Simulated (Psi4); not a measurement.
**Run report: SiF$_{4}$, property calculation**

System: SiF$_{4}$, SMILES F[Si](F)(F)F.
Method: CASSCF/cc-pVDZ, RHF (Psi4 1.11).

The geometry comes from this level: PBE0-D4/def2-TZVP.

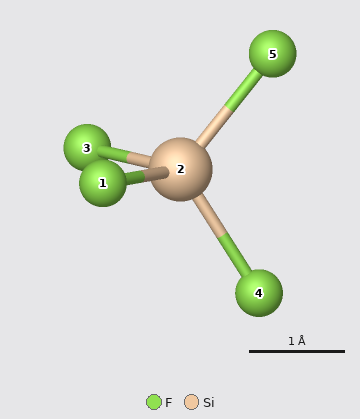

Fig. 1: The structure as given in the input (ball-and-stick view, seen at a tilt; atoms are numbered from 1 in the order of the input).

## The input (input.dat)
```
memory 1.6 GB

molecule {
  0 1
  F      0.27060878    -1.49653081     2.52932283
  Si     0.00000000     0.00000000     0.00000000
  F     -1.97873223     2.16264037     0.34345772
  F     -0.90183400    -1.82889584    -2.13357638
  F      2.60995744     1.16278628    -0.73920417
  units bohr
  symmetry c1
}

set {
  basis               cc-pVDZ
  reference           rhf
  puream              true
  scf_type            df
  restricted_docc     [22]
  active              [6]
  mcscf_type          df
  mcscf_maxiter       80
  mcscf_r_convergence 0.0001
  mcscf_e_convergence 1e-06
  nat_orbs            true
}

e_tot, wfn = energy("casscf", return_wfn=True)
oeprop(wfn, "DIPOLE", "QUADRUPOLE", "MULLIKEN_CHARGES", "LOWDIN_CHARGES")
```

Command:
```bash
psi4 -i input.dat -o output.dat -n 1
```

## Output
```
Psi4 1.11 release

   => Loading Basis Set <=

    Name: CC-PVDZ
    Role: ORBITAL
    Keyword: BASIS

         ---------------------------------------------------------
                                   SCF
                              RHF Reference
                        1 Threads,   1525 MiB Core
         ---------------------------------------------------------

  ==> Geometry <==

    Molecular point group: c1
    Full point group: C1

    Geometry (in Bohr), charge = 0, multiplicity = 1:

       Center              X                  Y                   Z               Mass
    ------------   -----------------  -----------------  -----------------  -----------------
         F            0.270608781827    -1.496530810000     2.529322830000    18.998403162730
         SI           0.000000001827    -0.000000000000     0.000000000000    27.976926534650
         F           -1.978732228173     2.162640370000     0.343457720000    18.998403162730
         F           -0.901833998173    -1.828895840000    -2.133576380000    18.998403162730
         F            2.609957441827     1.162786280000    -0.739204170000    18.998403162730

  Running in c1 symmetry.

  Rotational constants: A =      0.13642  B =      0.13642  C =      0.13642 [cm^-1]
  Rotational constants: A =   4089.80896  B =   4089.68736  C =   4089.67880 [MHz]
  Nuclear repulsion =  271.610939672797542

  Charge       = 0
  Multiplicity = 1
  Electrons    = 50
  Nalpha       = 25
  Nbeta        = 25

  ==> Algorithm <==

  SCF Algorithm Type is DF.
  DIIS enabled.
  MOM disabled.
  Fractional occupation disabled.
  Guess Type is SAD.
  Energy threshold   = 1.00e-08
  Density threshold  = 1.00e-08
  Integral threshold = 1.00e-12

  ==> Primary Basis <==

  Basis Set: CC-PVDZ
    Blend: CC-PVDZ
    Number of shells: 32
    Number of basis functions: 74
    Number of Cartesian functions: 79
    Spherical Harmonics?: true
    Max angular momentum: 2

   => Loading Basis Set <=

    Name: (CC-PVDZ AUX)
    Role: JKFIT
    Keyword: DF_BASIS_SCF

  ==> Integral Setup <==

  DFHelper Memory: AOs need 0.018 GiB; user supplied 1.118 GiB.
  SCF_SUBTYPE=INCORE selected. In-core MEM_DF algorithm will be used.
  Using in-core AOs.

  ==> MemDFJK: Density-Fitted J/K Matrices <==

    J tasked:                   Yes
    K tasked:                   Yes
    wK tasked:                   No
    Memory [MiB]:              1144
    Algorithm:                 Core
    Schwarz Cutoff:           1E-12
    Mask sparsity (%):       0.0000
    Fitting Condition:        1E-10

   => Auxiliary Basis Set <=

  Basis Set: (CC-PVDZ AUX)
    Blend: CC-PVDZ-JKFIT
    Number of shells: 132
    Number of basis functions: 392
    Number of Cartesian functions: 454
    Spherical Harmonics?: true
    Max angular momentum: 3

  Minimum eigenvalue in the overlap matrix is 3.8282602682E-02.
  Reciprocal condition number of the overlap matrix is 1.2645170741E-02.
    Using symmetric orthogonalization.

  ==> Pre-Iterations <==

  SCF Guess: Superposition of Atomic Densities via on-the-fly atomic UHF (no occupation information).

   -------------------------
    Irrep   Nso     Nmo
   -------------------------
     A         74      74
   -------------------------
    Total      74      74
   -------------------------

  ==> Iterations <==

                           Total Energy        Delta E     RMS |[F,P]|

   @DF-RHF iter SAD:  -685.91533452758813   -6.85915e+02   0.00000e+00
   @DF-RHF iter   1:  -686.83786562460773   -9.22531e-01   7.03965e-03 DIIS/ADIIS
   @DF-RHF iter   2:  -686.90531309972687   -6.74475e-02   4.19641e-03 DIIS/ADIIS
   @DF-RHF iter   3:  -686.93371970803582   -2.84066e-02   2.72029e-04 DIIS/ADIIS
   @DF-RHF iter   4:  -686.93393232145934   -2.12613e-04   5.38878e-05 DIIS
   @DF-RHF iter   5:  -686.93394437845279   -1.20570e-05   1.36067e-05 DIIS
   @DF-RHF iter   6:  -686.93394550299320   -1.12454e-06   1.64373e-06 DIIS
   @DF-RHF iter   7:  -686.93394551691404   -1.39208e-08   1.08072e-07 DIIS
   @DF-RHF iter   8:  -686.93394551694632   -3.22871e-11   1.72432e-08 DIIS
   @DF-RHF iter   9:  -686.93394551694928   -2.95586e-12   1.49446e-09 DIIS
  Energy and wave function converged.

  ==> Post-Iterations <==

    Orbital Energies [Eh]
    ---------------------

    Doubly Occupied:

       1A    -68.995628     2A    -26.349840     3A    -26.349839
       4A    -26.349839     5A    -26.349824     6A     -6.328851
       7A     -4.437741     8A     -4.437741     9A     -4.437741
      10A     -1.687516    11A     -1.647062    12A     -1.647060
      13A     -1.647060    14A     -0.869734    15A     -0.787156
      16A     -0.787153    17A     -0.787153    18A     -0.732405
      19A     -0.732402    20A     -0.709459    21A     -0.709459
      22A     -0.709459    23A     -0.679967    24A     -0.679966
      25A     -0.679966

    Virtual:

      26A      0.174258    27A      0.240159    28A      0.240160
      29A      0.240167    30A      0.476356    31A      0.476356
      32A      0.476361    33A      0.489656    34A      0.668532
      35A      0.668542    36A      0.899959    37A      0.899960
      38A      0.899962    39A      1.491180    40A      1.491191
      41A      1.491192    42A      1.495079    43A      1.503919
      44A      1.503929    45A      1.511934    46A      1.511939
      47A      1.511939    48A      1.673405    49A      1.673413
      50A      1.673413    51A      2.485484    52A      2.485485
      53A      2.485497    54A      2.670879    55A      3.870349
      56A      3.870350    57A      3.870350    58A      3.905272
      59A      3.905272    60A      3.905272    61A      3.912153
      62A      3.912154    63A      3.915046    64A      3.915046
      65A      3.915047    66A      4.052580    67A      4.052583
      68A      4.052583    69A      4.219651    70A      4.239152
      71A      4.239172    72A      4.292222    73A      4.292223
      74A      4.292239

    Final Occupation by Irrep:
              A
    DOCC [    25 ]
    NA   [    25 ]
    NB   [    25 ]

  @DF-RHF Final Energy:  -686.93394551694928

   => Energetics <=

    Nuclear Repulsion Energy =            271.6109396727975422
    One-Electron Energy =               -1498.0297277531599320
    Two-Electron Energy =                 539.4848425634131672
    Total Energy =                       -686.9339455169492794

Computation Completed

Properties will be evaluated at   0.000000,   0.000000,   0.000000 [a0]

Properties computed using the SCF density matrix

 Multipole Moments:

 ------------------------------------------------------------------------------------
     Multipole            Electronic (a.u.)      Nuclear  (a.u.)        Total (a.u.)
 ------------------------------------------------------------------------------------

 L = 1.  Multiply by 2.5417464519 to convert [e a0] to [Debye]
 Dipole X            :         -0.0000009            0.0000000           -0.0000009
 Dipole Y            :         -0.0000024           -0.0000000           -0.0000024
 Dipole Z            :          0.0000006           -0.0000000            0.0000006
 Magnitude           :                                                    0.0000026

 ------------------------------------------------------------------------------------

	total time  =          0 seconds =       0.00 minutes
  Constructing Basis Sets for MCSCF...

   => Loading Basis Set <=

    Name: (CC-PVDZ AUX)
    Role: JKFIT
    Keyword: DF_BASIS_SCF

         ---------------------------------------------------------
                Multi-Configurational Self-Consistent Field
                            (a 'D E T C I' module)

         ---------------------------------------------------------

   ==> Parameters <==

    EX LEVEL       =        6      H0 BLOCKSIZE  =     1000
    VAL EX LEVEL   =        0      H0 GUESS SIZE =     1000
    H0COUPLINGSIZE =        0      H0 COUPLING   =       NO
    MAXITER        =       12      NUM PRINT     =       20
    NUM ROOTS      =        1      ICORE         =        1
    PRINT LVL      =        1      FCI           =      YES
    R CONV         = 1.00e-07      MIXED         =      YES
    E CONV         = 1.00e-06      MIXED4        =      YES
    R4S            =       NO      REPL OTF      =       NO
    DIAG METHOD    =      SEM      FOLLOW ROOT   =        0
    PRECONDITIONER = DAVIDSON      UPDATE        = DAVIDSON
    S              =   0.0000      Ms0           =      YES
    GUESS VECTOR   =  H0BLOCK      OPENTYPE      =     NONE
    COLLAPSE SIZE  =        1      HD AVG        = EVANGELISTI
    MAX NUM VECS   =       13      REF SYM       =     AUTO
    IOPEN        =       NO

    EX ALLOW       =  1  1  1  1  1  1
    STATE AVERAGE  =  0(1.00)

   ==> CI Orbital and Space information <==

   ------------------------------------
               Space    Total     A
   ------------------------------------
                 Nso       74    74
                 Nmo       74    74
               Ndocc       25    25
               Nsocc        0     0
   ------------------------------------
               MCSCF Spaces
   ------------------------------------
         Frozen DOCC        0     0
     Restricted DOCC       22    22
              Active        6     6
     Restricted UOCC       46    46
         Frozen UOCC        0     0
   ------------------------------------

   ==> Setting up CI strings <==

    There are 20 alpha and 20 beta strings
    The CI space requires 400 (4.00E+02) determinants and 1 blocks

   ==> Setting up DF-MCSCF integrals <==

  DFHelper Memory: AOs need 0.018 GiB; user supplied 1.192 GiB.
  SCF_SUBTYPE=INCORE selected. In-core MEM_DF algorithm will be used.
  Using in-core AOs.

  ==> MemDFJK: Density-Fitted J/K Matrices <==

    J tasked:                   Yes
    K tasked:                   Yes
    wK tasked:                   No
    Memory [MiB]:              1220
    Algorithm:                 Core
    Schwarz Cutoff:           1E-12
    Mask sparsity (%):       0.0000
    Fitting Condition:        1E-10

   => Auxiliary Basis Set <=

  Basis Set: (CC-PVDZ AUX)
    Blend: CC-PVDZ-JKFIT
    Number of shells: 132
    Number of basis functions: 392
    Number of Cartesian functions: 454
    Spherical Harmonics?: true
    Max angular momentum: 3

  DFHelper Memory: AOs need 0.018 GiB; user supplied 1.192 GiB.
  SCF_SUBTYPE=INCORE selected. In-core MEM_DF algorithm will be used.
  Using in-core AOs.

   ==> Starting DF-MCSCF iterations <==

           Iter         Total Energy       Delta E   Orb RMS    CI RMS  NCI NORB
   @DF-MCSCF  1:   -686.935076526993   -1.1310e-03  2.37e-04  2.79e-13    1    1  Initial CI
   @DF-MCSCF  2:   -686.942391022101   -7.3145e-03  8.60e-04  3.31e-08    7    1  TS
   @DF-MCSCF  3:   -686.945060025256   -2.6690e-03  6.22e-04  1.35e-07    6    1  TS
   @DF-MCSCF  4:   -686.951524438752   -6.4644e-03  1.12e-03  8.04e-08    7    1  TS, DIIS
   @DF-MCSCF  5:   -686.972676287141   -2.1152e-02  1.75e-03  2.23e-07    8    1  TS, DIIS
   @DF-MCSCF  6:   -686.971155102748    1.5212e-03  1.83e-03  1.31e-06    5    1  TS, DIIS
   @DF-MCSCF  7:   -686.972764201656   -1.6091e-03  1.73e-03  4.94e-07    6    1  TS, DIIS
   @DF-MCSCF  8:   -686.975237852238   -2.4737e-03  1.63e-03  1.06e-06    6    1  TS, DIIS
   @DF-MCSCF  9:   -686.975947867424   -7.1002e-04  1.52e-03  4.80e-07    6    1  TS, DIIS
   @DF-MCSCF 10:   -686.976910633696   -9.6277e-04  1.33e-03  9.58e-07    6    1  TS, DIIS
   @DF-MCSCF 11:   -686.978497664383   -1.5870e-03  1.12e-03  8.38e-07    6    1  TS, DIIS
   @DF-MCSCF 12:   -686.980476687797   -1.9790e-03  8.19e-04  9.68e-07    6    1  TS, DIIS
   @DF-MCSCF 13:   -686.983094367871   -2.6177e-03  3.81e-04  4.93e-07    7    1  TS, DIIS
   @DF-MCSCF 14:   -686.983121937440   -2.7570e-05  2.11e-04  2.53e-07    6    1  TS, DIIS
   @DF-MCSCF 15:   -686.983319729454   -1.9779e-04  1.61e-04  8.55e-08    7    1  TS, DIIS
   @DF-MCSCF 16:   -686.983431309166   -1.1158e-04  1.43e-04  3.21e-08    7    1  TS, DIIS
   @DF-MCSCF 17:   -686.983604563671   -1.7325e-04  1.19e-04  7.15e-08    7    1  TS, DIIS
   @DF-MCSCF 18:   -686.983810416214   -2.0585e-04  1.05e-04  7.61e-08    7    1  TS, DIIS
   @DF-MCSCF 19:   -686.983924177724   -1.1376e-04  1.02e-04  7.51e-08    7    1  TS, DIIS
   @DF-MCSCF 20:   -686.984038283094   -1.1411e-04  1.10e-04  2.72e-08    8    1  TS, DIIS
   @DF-MCSCF 21:   -686.984023596207    1.4687e-05  1.06e-04  8.17e-08    6    1  TS, DIIS
   @DF-MCSCF 22:   -686.984109950409   -8.6354e-05  9.31e-05  8.09e-08    7    1  TS, DIIS
   @DF-MCSCF 23:   -686.984304257626   -1.9431e-04  8.84e-05  9.18e-08    7    1  TS, DIIS
   @DF-MCSCF 24:   -686.984498744862   -1.9449e-04  8.93e-05  2.05e-08    8    1  TS, DIIS
   @DF-MCSCF 25:   -686.984545993735   -4.7249e-05  8.77e-05  6.74e-08    6    1  TS, DIIS
   @DF-MCSCF 26:   -686.984917671873   -3.7168e-04  9.09e-05  2.19e-08    8    1  TS, DIIS
   @DF-MCSCF 27:   -686.985067972333   -1.5030e-04  8.74e-05  5.56e-08    7    1  TS, DIIS
   @DF-MCSCF 28:   -686.985153603342   -8.5631e-05  7.49e-05  5.96e-08    7    1  TS, DIIS
   @DF-MCSCF 29:   -686.985627568879   -4.7397e-04  1.35e-04  5.66e-08    8    1  TS, DIIS
   @DF-MCSCF 30:   -686.985524494769    1.0307e-04  6.50e-05  7.93e-08    7    1  TS, DIIS
   @DF-MCSCF 31:   -686.985460182209    6.4313e-05  6.08e-05  3.63e-08    7    1  TS, DIIS
   @DF-MCSCF 32:   -686.985476716632   -1.6534e-05  6.05e-05  2.35e-08    6    1  TS, DIIS
   @DF-MCSCF 33:   -686.985564559878   -8.7843e-05  6.23e-05  3.15e-08    7    1  TS, DIIS
   @DF-MCSCF 34:   -686.985648150598   -8.3591e-05  6.90e-05  4.84e-08    7    1  TS, DIIS
   @DF-MCSCF 35:   -686.985607824485    4.0326e-05  5.59e-05  3.42e-08    7    1  TS, DIIS
   @DF-MCSCF 36:   -686.985681512749   -7.3688e-05  5.70e-05  4.00e-08    7    1  TS, DIIS
   @DF-MCSCF 37:   -686.985722299197   -4.0786e-05  5.12e-05  3.42e-08    6    1  TS, DIIS
   @DF-MCSCF 38:   -686.985733344043   -1.1045e-05  5.82e-05  2.79e-08    7    1  TS, DIIS
   @DF-MCSCF 39:   -686.985757375247   -2.4031e-05  3.94e-05  2.03e-08    8    1  TS, DIIS
   @DF-MCSCF 40:   -686.985777842664   -2.0467e-05  3.34e-05  1.61e-08    7    1  TS, DIIS
   @DF-MCSCF 41:   -686.985814981153   -3.7138e-05  2.44e-05  2.21e-08    7    1  TS, DIIS
   @DF-MCSCF 42:   -686.985834658013   -1.9677e-05  2.30e-05  1.73e-08    7    1  TS, DIIS
   @DF-MCSCF 43:   -686.985841184454   -6.5264e-06  1.99e-05  4.88e-09    7    1  TS, DIIS
   @DF-MCSCF 44:   -686.985852138577   -1.0954e-05  1.61e-05  7.76e-09    7    1  TS, DIIS
   @DF-MCSCF 45:   -686.985863676393   -1.1538e-05  1.30e-05  1.27e-08    7    1  TS, DIIS
   @DF-MCSCF 46:   -686.985866108753   -2.4324e-06  8.20e-06  3.39e-09    7    1  TS, DIIS
   @DF-MCSCF 47:   -686.985868976783   -2.8680e-06  5.08e-06  3.54e-09    7    1  TS, DIIS
   @DF-MCSCF 48:   -686.985869086078   -1.0929e-07  2.97e-06  3.59e-09    6    1  TS, DIIS

          @DF-MCSCF has converged!

   @DF-MCSCF Final Energy: -686.985869086077855

   Computing CI Natural Orbitals

   ==> Starting CI iterations <==

    H0 Block Eigenvalue = -686.98586909

    Simultaneous Expansion Method (Block Davidson Method)
    Using 1 initial trial vectors

     Iter   Root       Total Energy       Delta E      C RMS

   @CI  0:     0   -686.985869086078   -1.2309E+01   1.2385E-12
    Warning: Norm of correction (root 0) is < 1.0E-13
   @CI  1:     0   -686.985869086078   0.0000E+00   3.3843E-13 c

   ==> Energetics <==

    SCF energy =         -686.933945516949279
    Total MCSCF energy = -686.985869086077855

   ==> MCSCF root 0 information <==

    MCSCF Root 0 energy =  -686.985869086077628

   Active Space Natural occupation numbers:

         A   1.990964         A   1.986598         A   1.984812
         A   0.016122         A   0.012830         A   0.008674

   The 20 most important determinants:

    *   1    0.990611  (    0,    0)  23AX 24AX 25AX
    *   2   -0.043925  (    1,    1)  23AX 24AX 26AX
    *   3   -0.038589  (    2,    2)  23AX 25AX 26AX
    *   4   -0.038225  (   12,   12)  24AX 25AX 28AX
    *   5   -0.036642  (    2,    4)  23AX 24AB 25AA 26AA 27AB
    *   6   -0.036642  (    4,    2)  23AX 24AA 25AB 26AB 27AA
    *   7   -0.036001  (    1,    5)  23AX 24AA 25AB 26AA 27AB
    *   8   -0.036001  (    5,    1)  23AX 24AB 25AA 26AB 27AA
    *   9   -0.034329  (    4,    4)  23AX 24AX 27AX
    *  10   -0.032167  (    5,    5)  23AX 25AX 27AX
    *  11    0.030278  (    1,   12)  23AA 24AX 25AB 26AA 28AB
    *  12    0.030278  (   12,    1)  23AB 24AX 25AA 26AB 28AA
    *  13    0.025309  (    5,   12)  23AA 24AB 25AX 27AA 28AB
    *  14    0.025309  (   12,    5)  23AB 24AA 25AX 27AB 28AA
    *  15    0.023092  (    0,   14)  23AA 24AX 25AA 26AB 28AB
    *  16    0.023092  (   14,    0)  23AB 24AX 25AB 26AA 28AA
    *  17    0.016863  (    0,   18)  23AA 24AA 25AX 27AB 28AB
    *  18    0.016863  (   18,    0)  23AB 24AB 25AX 27AA 28AA
    *  19    0.009329  (    4,    6)  23AA 24AX 25AB 27AX
    *  20    0.009329  (    6,    4)  23AB 24AX 25AA 27AX

Properties will be evaluated at   0.000000,   0.000000,   0.000000 [a0]

Properties computed using the CASSCF density matrix

 Multipole Moments:

 ------------------------------------------------------------------------------------
     Multipole            Electronic (a.u.)      Nuclear  (a.u.)        Total (a.u.)
 ------------------------------------------------------------------------------------

 L = 1.  Multiply by 2.5417464519 to convert [e a0] to [Debye]
 Dipole X            :          0.0121401            0.0000000            0.0121401
 Dipole Y            :          0.0634689           -0.0000000            0.0634689
 Dipole Z            :         -0.0072145           -0.0000000           -0.0072145
 Magnitude           :                                                    0.0650210

 ------------------------------------------------------------------------------------

Properties will be evaluated at   0.000000,   0.000000,   0.000000 [a0]
OEProp: No title given, name of density matrix used for the following properties is 'T'

 Multipole Moments:

 ------------------------------------------------------------------------------------
     Multipole            Electronic (a.u.)      Nuclear  (a.u.)        Total (a.u.)
 ------------------------------------------------------------------------------------

 L = 1.  Multiply by 2.5417464519 to convert [e a0] to [Debye]
 Dipole X            :          0.0121401            0.0000000            0.0121401
 Dipole Y            :          0.0634689           -0.0000000            0.0634689
 Dipole Z            :         -0.0072145           -0.0000000           -0.0072145
 Magnitude           :                                                    0.0650210

 L = 2.  Multiply by 1.3450342976 to convert [e a0^2] to [Debye ang]
 Quadrupole XX       :       -128.8114745          104.5241348          -24.2873397
 Quadrupole XY       :         -0.0377966           -0.0006968           -0.0384935
 Quadrupole XZ       :         -0.0671544           -0.0028224           -0.0699768
 Quadrupole YY       :       -128.9604174          104.5219479          -24.4384696
 Quadrupole YZ       :         -0.0016378            0.0010664           -0.0005714
 Quadrupole ZZ       :       -129.0828596          104.5260734          -24.5567862
 Traceless XX        :          0.1401094            0.0000828            0.1401921
 Traceless YY        :         -0.0088336           -0.0021042           -0.0109377
 Traceless ZZ        :         -0.1312758            0.0020214           -0.1292544

 ------------------------------------------------------------------------------------
  Mulliken Charges: (a.u.)
   Center  Symbol    Alpha    Beta     Spin     Total
       1     F     4.69488  4.69488  0.00000 -0.38975
       2    SI     6.25365  6.25365  0.00000  1.49270
       3     F     4.67830  4.67830  0.00000 -0.35659
       4     F     4.69489  4.69489  0.00000 -0.38977
       5     F     4.67829  4.67829  0.00000 -0.35658

   Total alpha = 25.00000, Total beta = 25.00000, Total charge = -0.00000

  Lowdin Charges: (a.u.)
   Center  Symbol    Alpha    Beta     Spin     Total
       1     F     4.57117  4.57117  0.00000 -0.14235
       2    SI     6.73704  6.73704  0.00000  0.52592
       3     F     4.56030  4.56030  0.00000 -0.12059
       4     F     4.57120  4.57120  0.00000 -0.14239
       5     F     4.56029  4.56029  0.00000 -0.12059

  Total alpha = 25.00000, Total beta = 25.00000, Total charge = -0.00000

    Psi4 run time: 0:00:04.90
```

## Results in brief

- outcome: converged
- total energy: −686.985869 hartree
- SCF energy: −686.933946 hartree
- CASSCF energy: −686.985869 hartree
- correlation energy: −0.051924 hartree
- basis functions: 74
- hardware: 1 thread of AMD EPYC (Zen 5), 16 GiB of memory available, shared host
- wall time: 5.7 s
- peak memory: 0.28 GiB

Further notes kept with the run: active space taken by orbital order; may be a local solution.
